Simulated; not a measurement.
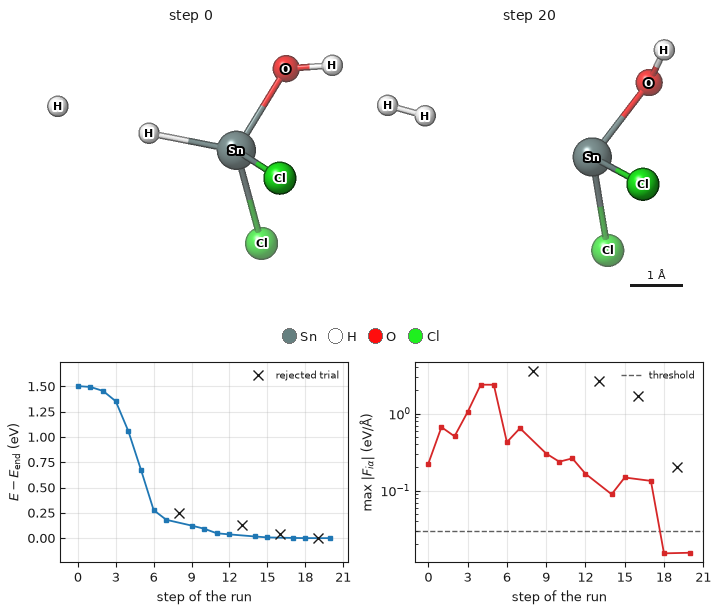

First and last geometry of a relaxation of SnH₃OCl₂ (multiplicity 2), with the history of the run. The picture is a ball-and-stick view, seen face on.

The run was meant to prepare an end point of a later path (reaction) calculation, from a guessed geometry; whether the relaxed structure still is that end point isn't judged here.

Computed with UKS r2SCANh-D4/def2-SVP. Settings: collinear spin; force threshold 0.03 eV/Å; at most 50 steps.

### What do the curves and the structures tell?

It converged. An H atom moves most after the best rigid fit: 1.25 Å. Largest moves by element: H 1.25 Å, O 0.57 Å, Cl 0.50 Å, Sn 0.37 Å. Among the contacts that change: H–Sn 1.731 → 3.347 Å, H–H 1.855 → 0.757 Å, Cl–Sn 2.341 → 2.376 Å, O–Sn 1.961 → 1.989 Å. New bonds form, among them: H–H (1.85 → 0.76 Å). Bonds break, among them: H–Sn (1.73 → 3.35 Å). Among the angles between lasting bonds that change: O–Sn–Cl 109.5° → 103.8°, Cl–Sn–Cl 106.6° → 109.0°. Among other motions, groups turn about O–Sn by about 65°. After 16 accepted moves (20 points after the start) the energy has fallen by 1.503 eV. Largest force component: 0.22 eV/Å at the start, 0.016 eV/Å at the end. The line search rejected the trial steps at points 8, 13, 16, 19 of the run, counted from 0. The forces were under the threshold at step 18 (counted from 0), but the run went on from there. The run took 33 s on 4 threads of AMD EPYC 9R45 96-Core Processor (Zen 5), on a shared host, peak memory 0.38 GiB.
